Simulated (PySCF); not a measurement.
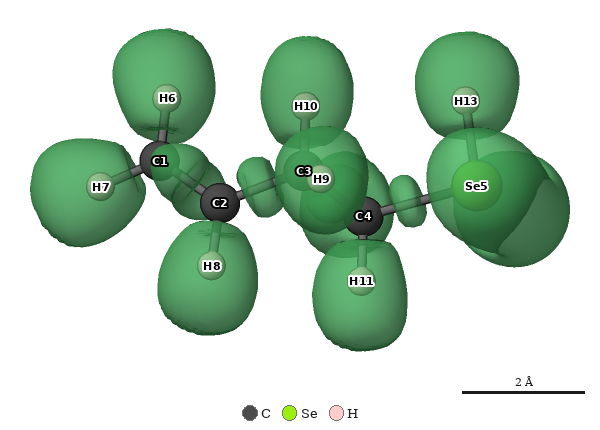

Figure 1: C₄H₈Se (SMILES C=CCC[SeH]). Isosurface of the electron localisation function at 0.75 (green), seen at a tilt. Only the valence region is drawn (cores and ρ < 0.01 e/Å³ removed).

Geometry: GFN2-xTB.

All numbers below come from PBE0/def2-SVPD, SCF density, gas phase (PySCF 2.14.0).

The calculation's input:

```
{"job": {"kind": "uv", "xc": "PBE0", "basis": "def2-SVPD", "nstates": 6, "ntriplets": 2}, "charge": 0, "multiplicity": 1}
C     -2.101770     0.744839     0.265564
C     -1.265804    -0.257249     0.071639
C      0.145978    -0.290456     0.567010
C      1.107440    -0.324352    -0.613082
Se     2.989462    -0.548614    -0.061571
H     -1.815049     1.624783     0.818219
H     -3.109884     0.727559    -0.111592
H     -1.577113    -1.128473    -0.490491
H      0.298015    -1.184371     1.178968
H      0.348699     0.586780     1.185948
H      0.906482    -1.179843    -1.260720
H      1.042565     0.588835    -1.206519
H      3.026591     0.641047     0.760306
```

Run with:

```sh
OMP_NUM_THREADS=1 python probes_run.py task.json out
```

What do the ELF domains correspond to?

Answer. The surface consists of three regions between bonded C–C atoms (shared pairs), one region between bonded C–Se atoms (shared pairs), eight regions around hydrogen nuclei and one region wrapped around Se (its valence shell).

Values along some short contacts:
C–C (1.32 Å): the ELF peaks at about 0.90 between the atoms (a short, multiple covalent bond). C–Se (1.97 Å): the ELF peaks at about 0.90 between the atoms (a covalent bond).

Timing: the TDDFT PBE0/def2-SVPD run behind this (13 atoms in its input) took 20 s on one thread of Arm Neoverse V2, with a peak memory of 0.71 GiB. The host was shared with other jobs, which can slow a run.
